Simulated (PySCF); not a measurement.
# Geometry relaxation of C4H2F7O (charge −1)

- system: C4H2F7O, charge −1
- method: PBE0-D3(BJ)/ma-def2-SVP geometry optimisation, gas phase (PySCF 2.14.0)

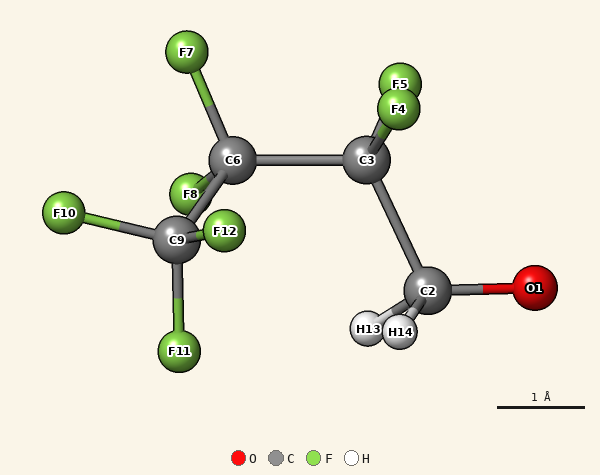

*The structure as given in the input (ball-and-stick view, seen at a tilt; atoms are numbered from 1 in the order of the input).*

Bond lengths as drawn: C–C 1.54 to 1.67 Å, C–F 1.33 to 1.37 Å, C–H 1.14 Å and C–O 1.26 Å.

**Input file**
```
{"job": {"xc": "PBE0", "basis": "ma-def2-SVP", "d3": "d3bj", "grid": 1, "kind": "geom"}, "charge": -1, "multiplicity": 1}
O      2.577845    -0.885429    -0.305031
C      1.334493    -0.755078    -0.466788
C      0.638018     0.442991     0.470653
F      0.571482     0.083725     1.791662
F      1.367472     1.593156     0.454770
C     -0.795580     0.830983     0.060404
F     -1.335905     1.784976     0.883678
F     -0.819296     1.384777    -1.174761
C     -1.798986    -0.340832     0.046962
F     -3.061359     0.126926     0.020886
F     -1.671755    -1.106966    -1.035266
F     -1.719806    -1.127846     1.115209
H      0.965947    -0.431376    -1.495672
H      0.666733    -1.628298    -0.160738
```

The first line tells a small driver script what to run in PySCF; the rest is the geometry in Å.

Machine: 1 CPU thread, shared host.

Run as:
```bash
OMP_NUM_THREADS=1 python <driver script> task.json out
```

**Log**
```
step   0  E = -926.20294690  max force = 0.036015
step   1  E = -926.20435128  max force = 0.042893
step   2  E = -926.20872630  max force = 0.010020
step   3  E = -926.20936398  max force = 0.004458
step   4  E = -926.20947255  max force = 0.000904
step   5  E = -926.20951805  max force = 0.001259
step   6  E = -926.20954749  max force = 0.001054
step   7  E = -926.20955607  max force = 0.000622
step   8  E = -926.20956034  max force = 0.000154
optimisation converged
```

**Trajectory as extended XYZ (Å, eV, eV/Å), 8 of the 9 frames kept, from step=0 to step=8**
```
14
Properties=species:S:1:pos:R:3:forces:R:3 step=0 energy=-25203.26592
O     2.5779   -0.8854   -0.3050    1.6728  -0.1871   0.2640
C     1.3345   -0.7551   -0.4668   -1.8520   1.0861   0.4903
C     0.6380    0.4430    0.4707    0.3907  -0.3939  -0.2877
F     0.5715    0.0837    1.7917    0.0270  -0.0658  -0.1865
F     1.3675    1.5932    0.4548   -0.1646  -0.2260  -0.2552
C    -0.7956    0.8310    0.0604   -0.0687   0.6736   0.0484
F    -1.3359    1.7850    0.8837    0.2740  -0.4089   0.0444
F    -0.8193    1.3848   -1.1748    0.1355  -0.2615   0.1233
C    -1.7990   -0.3408    0.0470   -0.9395  -0.7645  -0.1024
F    -3.0614    0.1269    0.0209    0.1687   0.2424  -0.0317
F    -1.6718   -1.1070   -1.0353    0.2384   0.2172   0.0350
F    -1.7198   -1.1279    1.1152    0.2015   0.2094   0.0235
H     0.9659   -0.4314   -1.4957   -0.0390  -0.1059  -0.0808
H     0.6667   -1.6283   -0.1607   -0.0448  -0.0149  -0.0845
14
Properties=species:S:1:pos:R:3:forces:R:3 step=1 energy=-25203.30414
O     2.5964   -0.8065   -0.2391   -0.1923   0.0138   0.0585
C     1.2959   -0.6767   -0.4103    0.8911  -2.2056  -1.7942
C     0.6848    0.3766    0.3883   -0.8669   1.2079   1.0008
F     0.6893    0.0493    1.7080   -0.0653   0.0507   0.4752
F     1.3750    1.5309    0.2811    0.0801   0.5358   0.0237
C    -0.7839    0.7918    0.0730    0.1647  -0.2843  -0.0594
F    -1.1781    1.7032    0.9841   -0.1727   0.0793   0.0435
F    -0.8364    1.3744   -1.1404   -0.1084   0.1280  -0.0342
C    -1.8690   -0.3310    0.0589    0.4268   0.4507   0.0415
F    -3.0801    0.2437    0.0739   -0.0787  -0.1203  -0.0249
F    -1.7764   -1.0529   -1.0478   -0.0940  -0.1568   0.0312
F    -1.7796   -1.1232    1.1168   -0.1187  -0.0589  -0.0171
H     0.9581   -0.4701   -1.4946    0.0533   0.0482   0.3086
H     0.6684   -1.6114   -0.1459    0.0811   0.3115  -0.0533
14
Properties=species:S:1:pos:R:3:forces:R:3 step=2 energy=-25203.42319
O     2.6102   -0.8835   -0.2778   -0.5153   0.1494   0.0205
C     1.3154   -0.7273   -0.4526    0.3836  -0.1880   0.0003
C     0.6776    0.4087    0.4179   -0.2247  -0.0947  -0.1349
F     0.6590    0.0898    1.7481    0.1179  -0.0495  -0.1549
F     1.3576    1.5807    0.3232    0.1044  -0.1249  -0.0595
C    -0.7889    0.8154    0.0825    0.1213  -0.2254  -0.0520
F    -1.2224    1.7238    0.9824   -0.0649   0.0597   0.0568
F    -0.8431    1.3968   -1.1332   -0.0082   0.0315   0.0135
C    -1.8505   -0.3218    0.0657    0.0128   0.0360   0.0066
F    -3.0783    0.2173    0.0564   -0.0338   0.0527  -0.0331
F    -1.7425   -1.0690   -1.0238    0.0423  -0.0384  -0.0624
F    -1.7731   -1.1049    1.1316    0.0301  -0.0122   0.0946
H     0.9775   -0.4914   -1.5211    0.0157   0.1721   0.2091
H     0.6659   -1.6364   -0.1933    0.0189   0.2316   0.0955
14
Properties=species:S:1:pos:R:3:forces:R:3 step=3 energy=-25203.44054
O     2.5900   -0.8830   -0.2666   -0.2293  -0.0123  -0.0488
C     1.3038   -0.7233   -0.4548    0.1598   0.0959   0.1627
C     0.6771    0.4061    0.4138   -0.0552  -0.0325  -0.0416
F     0.6740    0.0771    1.7400    0.0206   0.0304  -0.0713
F     1.3754    1.5667    0.3137   -0.0283  -0.0270  -0.0167
C    -0.7863    0.8100    0.0794    0.1032  -0.0768   0.0119
F    -1.2304    1.7194    0.9762   -0.0216   0.0411   0.0603
F    -0.8421    1.3905   -1.1367   -0.0046   0.0170   0.0104
C    -1.8407   -0.3303    0.0659   -0.0022  -0.0082  -0.0178
F    -3.0707    0.2052    0.0343    0.0060  -0.0029  -0.0198
F    -1.7156   -1.0923   -1.0129   -0.0175  -0.0054   0.0005
F    -1.7690   -1.0965    1.1459   -0.0137   0.0135   0.0259
H     0.9656   -0.4451   -1.5067    0.0446  -0.0120  -0.0262
H     0.6334   -1.6062   -0.1855    0.0382  -0.0211  -0.0297
14
Properties=species:S:1:pos:R:3:forces:R:3 step=5 energy=-25203.44473
O     2.5885   -0.8808   -0.2540    0.0647  -0.0038   0.0224
C     1.3108   -0.7158   -0.4581   -0.0158  -0.0375  -0.0241
C     0.6749    0.4058    0.4043    0.0013  -0.0059   0.0132
F     0.6852    0.0803    1.7290    0.0100   0.0060   0.0144
F     1.3647    1.5704    0.2952    0.0098   0.0324  -0.0082
C    -0.7887    0.8028    0.0838   -0.0347   0.0048  -0.0018
F    -1.2291    1.7094    0.9894    0.0077  -0.0118  -0.0023
F    -0.8548    1.3889   -1.1293   -0.0104   0.0074   0.0067
C    -1.8463   -0.3344    0.0743    0.0106   0.0045  -0.0110
F    -3.0733    0.2067    0.0227    0.0090  -0.0103  -0.0040
F    -1.7159   -1.1129   -0.9921   -0.0081   0.0004   0.0117
F    -1.7870   -1.0834    1.1676   -0.0117   0.0046   0.0024
H     0.9942   -0.4333   -1.5167   -0.0119   0.0096  -0.0104
H     0.6411   -1.6054   -0.2102   -0.0205  -0.0004  -0.0089
14
Properties=species:S:1:pos:R:3:forces:R:3 step=6 energy=-25203.44553
O     2.5905   -0.8816   -0.2497    0.0542  -0.0060   0.0110
C     1.3148   -0.7139   -0.4628   -0.0504  -0.0224  -0.0303
C     0.6760    0.4075    0.3995    0.0211  -0.0075   0.0082
F     0.6954    0.0852    1.7246   -0.0015   0.0069   0.0035
F     1.3608    1.5756    0.2836   -0.0020   0.0100  -0.0028
C    -0.7910    0.7997    0.0865   -0.0378   0.0222   0.0112
F    -1.2289    1.7032    0.9972    0.0082  -0.0167  -0.0121
F    -0.8660    1.3890   -1.1244    0.0007  -0.0003   0.0016
C    -1.8480   -0.3378    0.0799    0.0016  -0.0031  -0.0047
F    -3.0745    0.2032    0.0187   -0.0021   0.0058   0.0017
F    -1.7148   -1.1245   -0.9797    0.0048  -0.0030   0.0002
F    -1.7946   -1.0781    1.1794    0.0047  -0.0018   0.0052
H     1.0046   -0.4256   -1.5230   -0.0021   0.0018   0.0120
H     0.6402   -1.6034   -0.2240    0.0006   0.0141  -0.0047
14
Properties=species:S:1:pos:R:3:forces:R:3 step=7 energy=-25203.44577
O     2.5907   -0.8830   -0.2520    0.0186  -0.0020   0.0017
C     1.3148   -0.7133   -0.4659   -0.0320  -0.0022  -0.0083
C     0.6767    0.4091    0.3970    0.0111  -0.0041   0.0011
F     0.7001    0.0893    1.7227    0.0020   0.0030  -0.0003
F     1.3588    1.5788    0.2774    0.0001  -0.0011  -0.0023
C    -0.7925    0.7991    0.0880   -0.0151   0.0103   0.0091
F    -1.2294    1.7005    1.0008    0.0041  -0.0081  -0.0085
F    -0.8717    1.3893   -1.1220    0.0011   0.0003  -0.0014
C    -1.8473   -0.3402    0.0833    0.0070   0.0023  -0.0014
F    -3.0744    0.1994    0.0209   -0.0019  -0.0045   0.0024
F    -1.7125   -1.1289   -0.9746   -0.0045  -0.0002   0.0022
F    -1.7922   -1.0779    1.1846   -0.0004  -0.0016  -0.0011
H     1.0050   -0.4226   -1.5254    0.0029   0.0007   0.0071
H     0.6383   -1.6013   -0.2290    0.0070   0.0072  -0.0001
14
Properties=species:S:1:pos:R:3:forces:R:3 step=8 energy=-25203.44588
O     2.5908   -0.8823   -0.2565   -0.0056   0.0009  -0.0034
C     1.3141   -0.7122   -0.4686   -0.0076   0.0079   0.0051
C     0.6776    0.4108    0.3948    0.0015  -0.0014  -0.0021
F     0.7053    0.0936    1.7209    0.0015   0.0022  -0.0035
F     1.3578    1.5814    0.2712   -0.0016  -0.0056  -0.0016
C    -0.7937    0.7987    0.0894    0.0034  -0.0019   0.0037
F    -1.2295    1.6987    1.0034   -0.0021   0.0005  -0.0016
F    -0.8766    1.3894   -1.1203    0.0006   0.0001  -0.0017
C    -1.8464   -0.3424    0.0865   -0.0001  -0.0043   0.0000
F    -3.0748    0.1945    0.0267    0.0000   0.0004   0.0035
F    -1.7127   -1.1311   -0.9715   -0.0007   0.0015  -0.0025
F    -1.7878   -1.0802    1.1876    0.0027   0.0004   0.0024
H     1.0026   -0.4211   -1.5272    0.0030   0.0001  -0.0003
H     0.6378   -1.5995   -0.2305    0.0050  -0.0007   0.0019
```

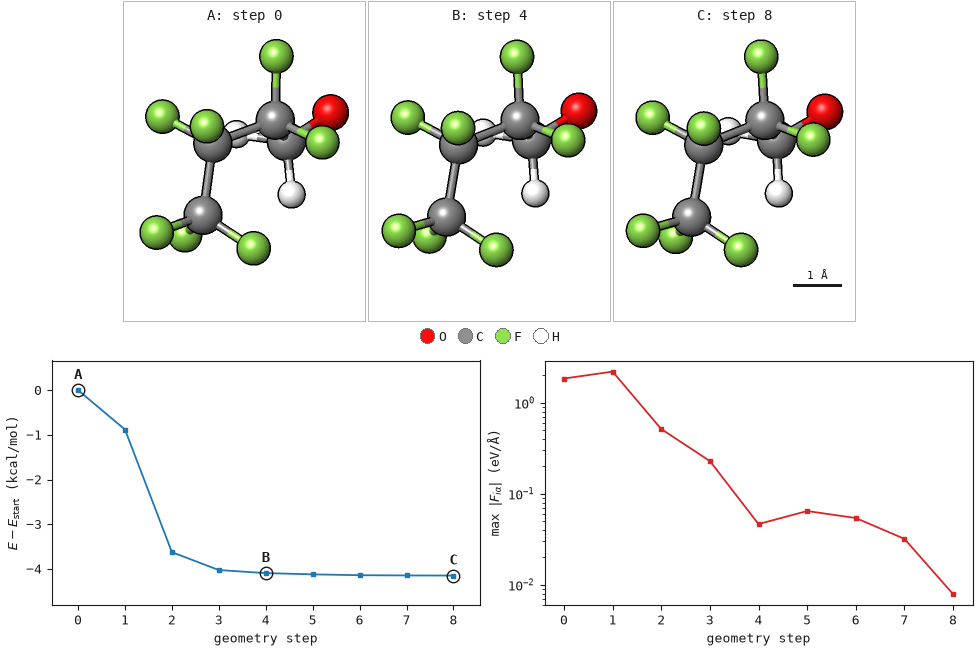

*Frames of the relaxation (ball-and-stick view, seen at a tilt) above the curves, on which the letters mark them (steps are counted from 0).*

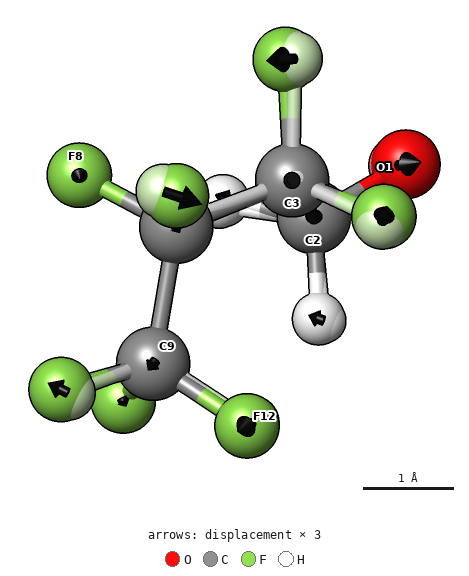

*Start (faint) and end (solid) with the displacements as black arrows, magnified 3 times (ball-and-stick view, seen at a tilt). The two geometries are laid on each other by the best rigid fit.*

After 8 geometry steps the energy has fallen by 4.15 kcal/mol. Largest force component: 1.9 eV/Å at the start, 0.0079 eV/Å at the end. F7 moves most after the best rigid fit: 0.15 Å. Largest moves by element: F 0.15 Å, O 0.12 Å, H 0.08 Å, C 0.06 Å. Among the contacts that change: C2–C3 1.673 → 1.553 Å, O1–C2 1.261 → 1.305 Å, C6–F7 1.371 → 1.355 Å, C3–C6 1.541 → 1.552 Å. Among the angles that change: C3–C2–H13 99.7° → 102.7°, C3–C2–H14 98.9° → 101.7°, C3–C6–F7 112.5° → 109.8°. (Atoms are counted from 1 in the order of the input.)

**Key numbers**

| quantity | value |
| --- | --- |
| outcome | converged |
| total energy | −926.209560 hartree |
| point group | C1 |
| wall time | 4.5 min |
| peak memory | 1.2 GiB |

Hardware: one thread of Arm Neoverse V1. The machine was shared with other jobs.
